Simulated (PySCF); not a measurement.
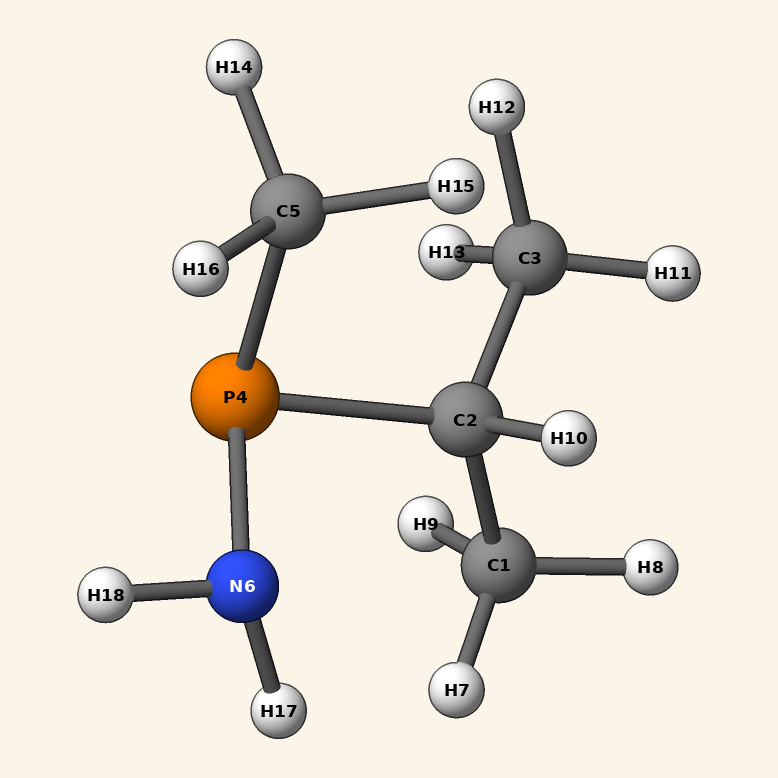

The questions are on isotropic NMR shieldings of the C atoms. Geometry: a distorted geometry made from a computed GFN2-xTB structure, not a minimum. Properties computed with GIAO PBE0/pcSseg-1 NMR shielding, non-relativistic, gas phase (PySCF 2.14.0).

Which C atom is the most shielded (lowest chemical shift)?

Answer. C1 (153.2 ppm).

Which C atom is the least shielded (highest chemical shift)?

Answer. C5 (128.3 ppm).

How wide is the range of C shifts?

Answer. 24.9 ppm.

Give the isotropic NMR shieldings of the C atoms atom by atom.

```json
{"atom": "C1", "σ (ppm)": "153.2"}
{"atom": "C2", "σ (ppm)": "144.0"}
{"atom": "C3", "σ (ppm)": "147.2"}
{"atom": "C5", "σ (ppm)": "128.3"}
```

Timing: the PBE0/pcSseg-1 NMR shielding run behind this (18 atoms in its input) took 18 s of wall time on one thread of Arm Neoverse V2, with a peak memory of 0.76 GiB. The host was shared with other jobs.
